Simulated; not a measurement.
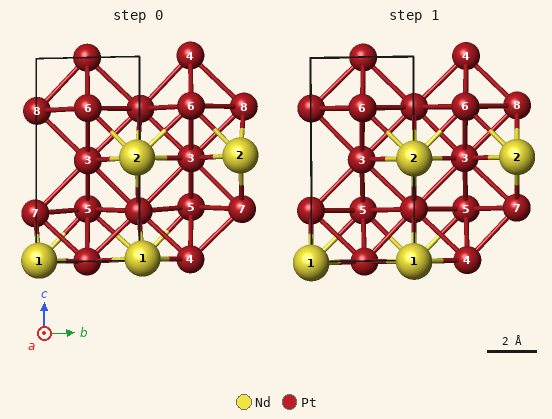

The structure of crystalline NdPt3 (a generated structure, set up in P1) (coarse preliminary run) before (left) and after (right) a relaxation, at one scale.

A ball-and-stick model of the cell of the calculation, repeated 1 × 2 × 1 with one cell outlined, seen along the a axis.

All numbers below come from an electronic-structure code, DFT PBE, scalar-relativistic, plane waves, PAW; 4f electrons in the core of a trivalent norm-conserving potential.

Input
```yaml
crystal:
  lattice:
    - [4.1553544321, 0.0299782857, -0.0376158253]
    - [0.0299782857, 4.2492452421, 0.0437752991]
    - [-0.0752316507, 0.0875505983, 8.3775187803]
  atoms:
    - { symbol: Nd, position: [1.0091669238, 0.029563173, 0.0084264003] }
    - { symbol: Nd, position: [0.9887010197, -0.0236110234, 0.5041000842] }
    - { symbol: Pt, position: [0.5011067329, 0.5004666117, 0.4952750446] }
    - { symbol: Pt, position: [0.5062514067, 0.4931291447, -0.000677671] }
    - { symbol: Pt, position: [1.0105686378, 0.4995055817, 0.2567377697] }
    - { symbol: Pt, position: [0.9988324504, 0.4994847578, 0.7520556068] }
    - { symbol: Pt, position: [0.4956941991, 0.9921122928, 0.2406807444] }
    - { symbol: Pt, position: [0.4896786297, 1.0093494616, 0.7434020211] }
basis:
  ecutwfc: 660
kpoints:
  mp_grid: { grid: [6, 6, 4] }
hamiltonian:
  xc: pbe
  pseudopotentials:
    kind: paw
    paw: { Nd: "pseudopotentials/pbe/nc/lanthanide_3plus/Nd.nc.paw" }
scf:
  occupations: { method: gaussian, width: 0.2 }
  lower_state_search: "off"
output:
  forces: true
  stress: true
  eigenvalues: true
relax:
  adjacent_minimum: "off"
  f_tol: 0.025
  max_steps: 60
  cell: { stress_tol: 0.25 }
```

Command:
```bash
dft run input.yaml --threads 1 --pin off --max-ram 2560MiB --backend cpu --events-out ev --progress --plain --runs-dir out
```

Describe what moved and what it gained.

The run was cut off at its time limit before the relaxation converged, so the last structure is only a point on the way. Over 1 geometry step the energy falls by 34.9 meV per atom. The largest force component goes from 1.3 to 0.54 eV/Å. Pressure: 1.35 GPa at the start and −0.42 GPa at the end. The atom that moves furthest relative to the cell is Nd1 (0.19 Å along [−1 −3 −1]). By element the largest moves are Nd 0.19 Å, Pt 0.10 Å. The volume changes by +0.5 %, with a 4.156 → 4.188 Å (+0.8 %), b 4.250 → 4.229 Å (−0.5 %), c 8.378 → 8.388 Å (+0.1 %), α 88.8° → 89.5°, β 91.0° → 90.3°, γ 89.2° → 89.7°. Some distances before and after: Nd1–Pt7 2.781 → 3.003 Å, Nd1–Pt6 3.145 → 2.930 Å, Nd1–Pt4 3.116 → 2.911 Å, Nd1–Pt4 (another image) 2.875 → 3.055 Å. The space group stays P1 (No. 1). Cost: 9.4 min on 1 thread of Intel(R) Xeon(R) Processor @ 2.50GHz (Skylake/Cascade Lake), on a shared host, peak memory 1.3 GiB.
